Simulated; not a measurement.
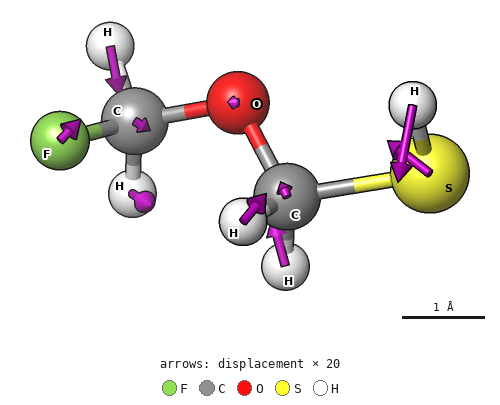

A relaxation of C₂H₅FOS. The starting structure is drawn; purple arrows show the displacements, magnified 20 times. The two geometries are superimposed by the best rigid fit.

A ball-and-stick model, seen at a tilt.

The start comes from PBE-D4/def2-SVP.

Level of theory: RKS PBE0-D4/def2-TZVP. Set-up: force threshold 0.005 eV/Å; at most 150 steps.

> Describe the change and its energy.

The atom that moves furthest after the best rigid fit is an H atom (0.050 Å). By element the largest moves are H 0.050 Å, S 0.038 Å, F 0.020 Å, C 0.012 Å, O 0.008 Å. Among the contacts that change: C–S 1.811 → 1.788 Å, C–H 1.120 → 1.099 Å, H–S 1.363 → 1.342 Å, C–O 1.380 → 1.367 Å. After 5 accepted moves (6 points after the start) the energy has fallen by 4.60 kJ/mol. The largest force component goes from 0.69 to 0.0011 eV/Å. The line search rejected the trial step at point 4 of the run, counted from 0.

A run of the PBE0-D4/def2-TZVP relaxation behind this (10 atoms in its input) took 17 s of wall time on 4 threads of Intel Xeon Platinum 8375C. The host was shared, and the program was a development build.
